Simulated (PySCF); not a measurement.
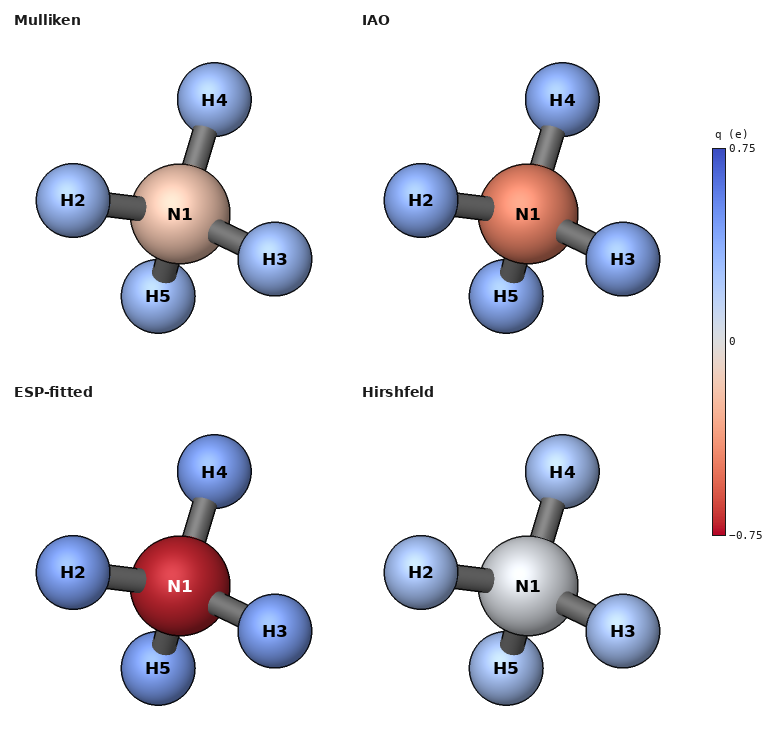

Atomic charges of one calculation by 4 schemes, on one colour scale. The species has charge +1 and is a spin singlet. The geometry was computed by an optimisation with PBE0-D3(BJ)/def2-SVP. No frequency run is at hand to confirm it as a minimum. Computed with PBE0/pcSseg-1 in acetone (IEF-PCM) (PySCF 2.14.0).

Which scheme gives the most polar picture (largest mean size of the charges)?

Answer. The ESP-fitted charges are the largest in size here, and the Hirshfeld charges the smallest.

List the charges (e), one line for each set of equivalent atoms.

```csv
atom,Mulliken,IAO,ESP-fitted,Hirshfeld
N1,−0.17,−0.44,−0.70,0.03
"H2, H3, H4…",0.29,0.36,0.43,0.24
```

The PBE0/pcSseg-1 NMR shielding run behind this (5 atoms in its input) took 3.5 s of wall time on one thread (processor not recorded).
